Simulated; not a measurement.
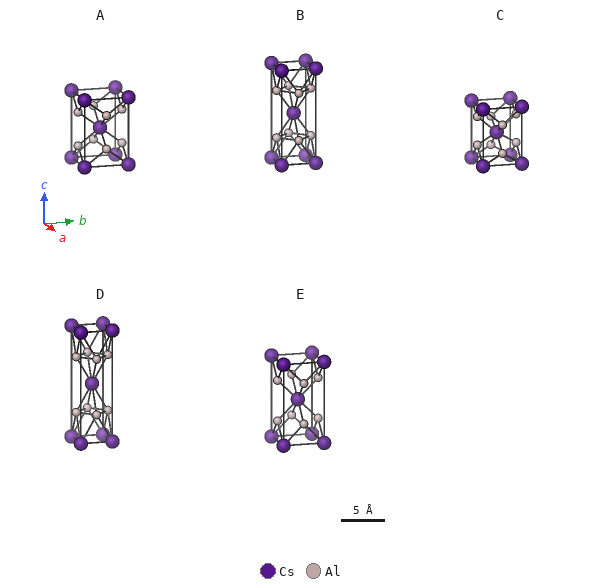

5 geometries from one relaxation of crystalline CsAl₂ (built on the tetragonal zirconia_137 type) (coarse preliminary run), in shuffled order. A ball-and-stick model of the cell of the calculation, seen slightly off an axis.

Case: tetragonal zirconia type (P4_2/nmc, No. 137).

These are results of DFT PBE, scalar-relativistic, plane waves, PAW, not measurements. (plane-wave cutoff 420 eV; k-point mesh 4 × 4 × 4; occupations gaussian; smearing width 0.1 eV; no spin polarisation; cell and atoms relaxed; force threshold 0.04 eV/Å; at most 70 steps)

Put them in the order of the run, from the start to the converged end.

Answer. C, A, E, B, D. They are steps 0, 4, 9, 14, 24, at +1358 meV per atom, +879 meV per atom, +657 meV per atom, +286 meV per atom relative to the last. After 22 accepted moves (24 points after the start) the energy has fallen by 1358 meV per atom. The largest force component goes from 1 to under 0.0001 eV/Å. The pressure goes from 11.95 to −0.05 GPa. The SCF was repeated twice at an unchanged geometry on a basis and grid sized afresh for the cell, which shifted the energy by 147 meV per atom at most. The largest moves relative to the cell, 0.64 Å, are those of Al atoms. Cs stays in place. Cell: a = b 4.821 → 3.913 Å (−18.8 %), c 6.941 → 13.547 Å (+95.2 %). Volume +28.6 %. Near-neighbour distances that change, for instance: Al–Cs 2.792 → 3.911 Å, Cs–Cs 4.821 → 3.913 Å, Al–Cs 3.172 → 3.911 Å, Al–Al 3.471 → 2.767 Å. Among the angles between lasting bonds that change: Cs–Al–Cs 119.4° → 60.0°, Cs–Al–Cs 98.9° → 60.0°, Cs–Al–Cs 109.1° → 138.6°. The space group (tolerance 0.01 Å) goes from P4_2/nmc (No. 137) to I4/mmm (No. 139).

Cost: the PBE cell relaxation behind this (6 atoms in its input) took 2.1 min of wall time on one thread of Arm Neoverse V1, with a peak memory of 0.42 GiB. Launch command: `dft run input.yaml --threads 1 --pin off --max-ram 2560MiB --backend cpu --events-out ev --progress --plain --runs-dir out`. The host was shared, so the time is rough. The program was a development build.
